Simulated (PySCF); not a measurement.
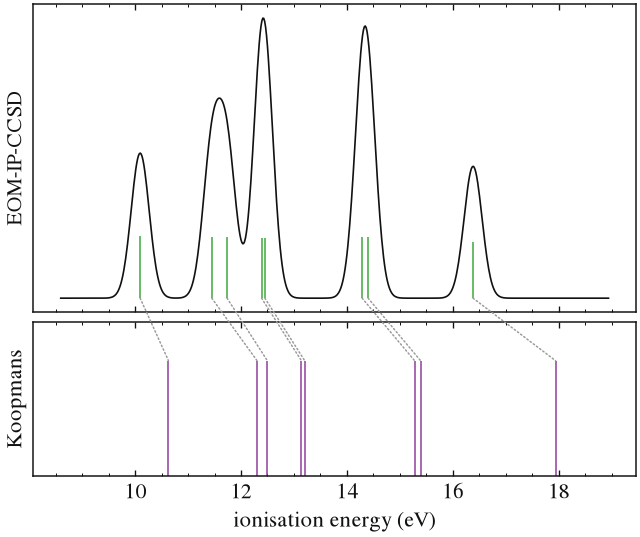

Valence photoelectron lines of CH₈Si₂, SMILES C[SiH2][SiH3]: vertical EOM-IP-CCSD/aug-cc-pVDZ (frozen core, PySCF 2.14.0, at a PBE0-D3(BJ)/def2-SVP geometry (no frequency check); 8 lines, one for each of the 8 highest orbitals, so a line of a deeper orbital can be missing among them) above, Hartree-Fock orbital energies with the sign turned below, non-relativistic; dotted lines join each line to its leading orbital. Stick heights are one-hole weights (summed over degenerate lines), not cross-sections; Gaussian width 0.40 eV.

**Do correlation and relaxation change the order of the lines?**

Not among these holes, which come in the order of the orbitals, HOMO, HOMO−1, HOMO−2, HOMO−3, HOMO−4, HOMO−5, HOMO−6, HOMO−7. Some lines lie within 0.1 eV of each other, so their order isn't settled.

**List the lines.**

```
  hole  EOM-IP-CCSD (eV)  Koopmans (eV)  one-hole weight
  HOMO             10.10          10.63             0.96
HOMO-1             11.45          12.30             0.95
HOMO-2             11.74          12.50             0.94
HOMO-3             12.39          13.14             0.94
HOMO-4             12.45          13.20             0.94
HOMO-5             14.29          15.28             0.95
HOMO-6             14.40          15.39             0.95
HOMO-7             16.38          17.94             0.87
```

Known limits of this run: small basis, so the lines can lie some tenths of an eV too low.

Time and hardware: the PySCF run behind this (11 atoms in its input) took 2.1 min of wall time on one thread (processor not recorded).
